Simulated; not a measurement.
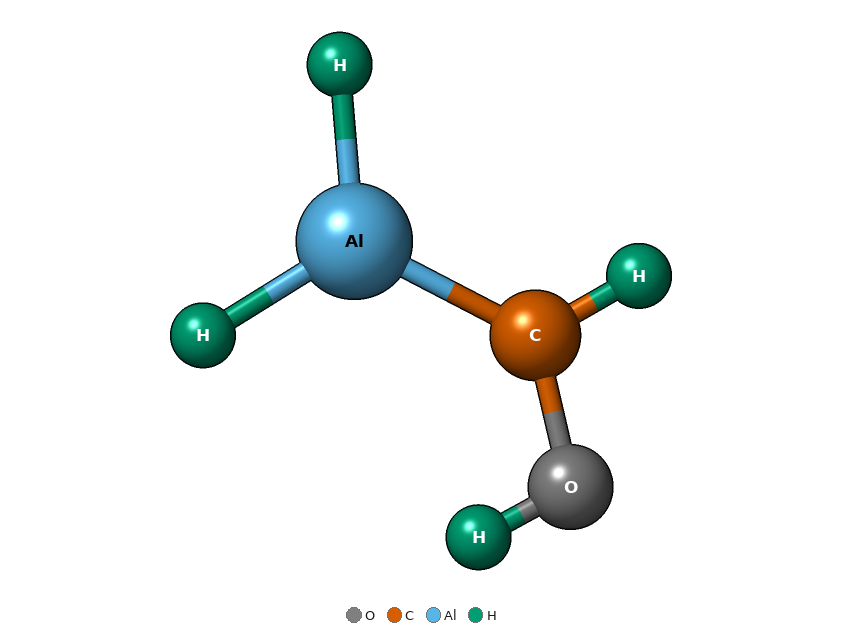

Charge −1, singlet. Computed geometry: PBE0-D4/def2-TZVPD optimisation. No frequency run is at hand to confirm it as a minimum. Level of theory: RKS PBE0-D4/def2-TZVPD.

Computed properties:

The species is CH4AlO(-) (`O[CH-][AlH2]`).
- dispersion correction: −9.7 kJ/mol

The PBE0-D4/def2-TZVPD relaxation behind this (7 atoms in its input) needed 32 s of wall time on 2 threads of Arm Neoverse V2. The host was shared, so the time is rough. The program was a development build.
